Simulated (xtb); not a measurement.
# triplet C2H2Br2F2 at GFN2-xTB

Wanted: energy and forces of triplet C2H2Br2F2. 

The results are computed with xtb 6.7.1.

13 further runs of the same task are left out: 13 set aside as unsound or not needed.

### Step 1. The system as given

C2H2Br2F2 has 8 atoms, charge 0, and is taken as a triplet. As SMILES of the parent species, `FC(F)(Br)CBr`. The coordinates come from a GFN2-xTB relaxation. This is one conformer, not always the lowest. That shape belongs to the parent species and isn't relaxed for this state.

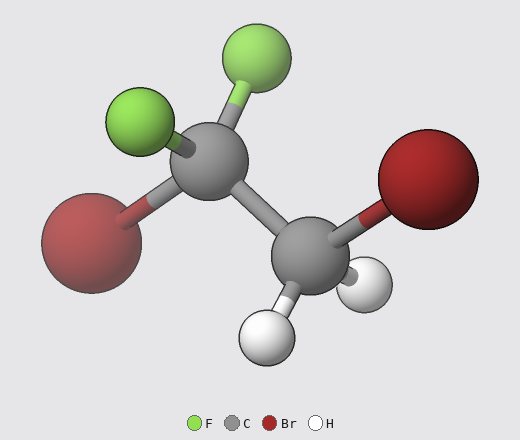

Viewed from a chosen angle; fluorine green, carbon grey, bromine red, hydrogen white.

### Step 2. Energy and gradient at GFN2-xTB

File start.xyz:

```xyz
8

F     -1.378600     0.749320    -0.750250
C     -0.701440    -0.165370    -0.053960
F     -1.285470    -0.262240     1.141630
Br    -0.935210    -1.906320    -0.972830
C      0.772820     0.144340     0.039130
Br     1.049900     1.849220     0.937450
H      1.199760     0.218070    -0.960600
H      1.278240    -0.627020     0.619430
```

Launch:

```sh
$ xtb start.xyz --grad --chrg 0 --uhf 2 > out.txt
```

Output:

```text
* xtb version 6.7.1
[...]
          :  # basis functions                  38          :
[...]
          :  # electrons                        38          :
[...]
          :  Hamiltonian                  GFN2-xTB          :
[...]
          :  net charge                          0          :
          :  unpaired electrons                  2          :
[...]
   *** convergence criteria satisfied after 26 iterations ***
[...]
         ::                     SUMMARY                     ::
         :::::::::::::::::::::::::::::::::::::::::::::::::::::
         :: total energy             -22.754358723818 Eh    ::
         :: gradient norm              0.139933445303 Eh/a0 ::
         :: HOMO-LUMO gap              1.117047974965 eV    ::
         ::.................................................::
         :: SCC energy               -22.834329110380 Eh    ::
         :: -> isotropic ES            0.028015001636 Eh    ::
         :: -> anisotropic ES          0.003934182868 Eh    ::
         :: -> anisotropic XC         -0.025802609425 Eh    ::
         :: -> dispersion             -0.006117696687 Eh    ::
         :: repulsion energy           0.079970386563 Eh    ::
         :: add. restraining           0.000000000000 Eh    ::
         :: total charge               0.000000000000 e     ::
         :::::::::::::::::::::::::::::::::::::::::::::::::::::
[...]
        20        1.0000           -0.2920400              -7.9468 (HOMO)
        21                         -0.2509892              -6.8298 (LUMO)
[...]
     #   Z          covCN         q      C6AA      α(0)
     1   9 F        0.848    -0.201    11.239     3.961
     2   6 C        3.533     0.340    16.502     5.966
     3   9 F        0.848    -0.201    11.239     3.961
     4  35 Br       1.104    -0.064   186.769    22.035
     5   6 C        3.816    -0.031    21.122     6.541
     6  35 Br       0.994    -0.006   185.134    21.938
     7   1 H        0.926     0.081     1.967     2.193
     8   1 H        0.926     0.081     1.967     2.193
[...]
molecular dipole:
                 x           y           z       tot (Debye)
 q only:        0.995      -0.154      -0.131
   full:        0.909      -0.080      -0.088       2.330
molecular quadrupole (traceless):
[...]
          | TOTAL ENERGY              -22.754358723818 Eh   |
          | GRADIENT NORM               0.139933445303 Eh/α |
          | HOMO-LUMO GAP               1.117047974965 eV   |
           -------------------------------------------------
[...]
```

Standard error:

```text
normal termination of xtb
```

Run time: 0.047 s. Hardware: 1 thread of Intel Xeon Platinum 8559C (Emerald Rapids), shared host.

### Step 3. Outcome

At GFN2-xTB:

| quantity | value |
| --- | --- |
| total energy | -22.75436 Eh |
| dipole moment | 2.33 D |
| HOMO energy (partly filled) | -7.95 eV |
| LUMO energy | -6.83 eV |
| dispersion energy | -16.06 kJ/mol |
| largest force on an atom | 4.281 eV/Å |
| mean polarisability (D4 model) | 68.8 bohr³ |

What this shows: Mulliken charges run from -0.20 on F1 to +0.34 on C2.
